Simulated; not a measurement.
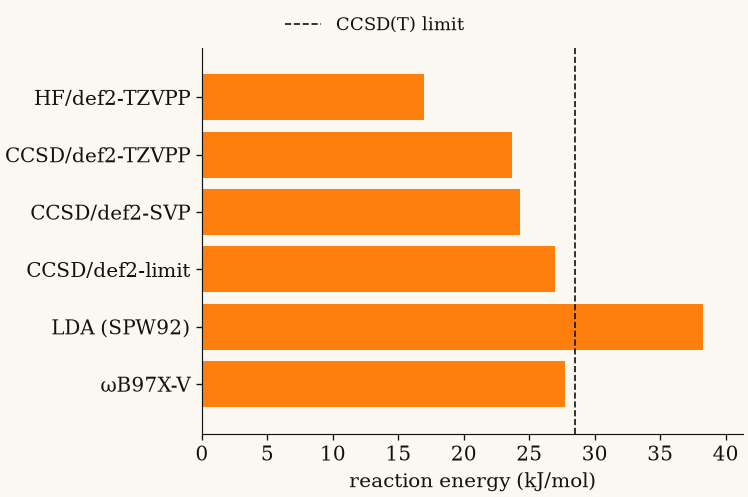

Electronic reaction energy of GeSiNH₇S (N[SiH2][GeH2][SH]) + CH₄ (C) → CH₆GeS ([CH3][GeH2][SH]) + SiNH₅ (N[SiH3]) (SMILES in brackets) at several levels (functionals in def2-TZVPP unless a basis is named), isolated molecules at PBE0-D4 triple-zeta geometries, minima by their frequencies, no zero-point or thermal terms. The line is frozen-core CCSD(T) at the basis limit (MP2 extrapolated from triple and quadruple zeta, plus CCSD(T) less MP2 in a smaller set). The distance of CCSD/def2-TZVPP and CCSD/def2-SVP to the limit includes basis error.

What do zero-point energy and temperature add?

Answer. Zero-point change −2.9 kJ/mol; at 298.15 K and 1 bar the CCSD(T) limit plus thermal terms gives an enthalpy of reaction of 22.5 and a free energy of 17.7 kJ/mol (harmonic PBE0-D4 modes, ideal gas).

What range do the values span, the line included?

Answer. From 17.0 kJ/mol (HF/def2-TZVPP) to 38.3 kJ/mol (LDA (SPW92)).

Caveats: no scalar relativity up to krypton; outer-core shells are correlated without core-valence functions, which makes the correlated values less sure; one conformer of each flexible molecule.
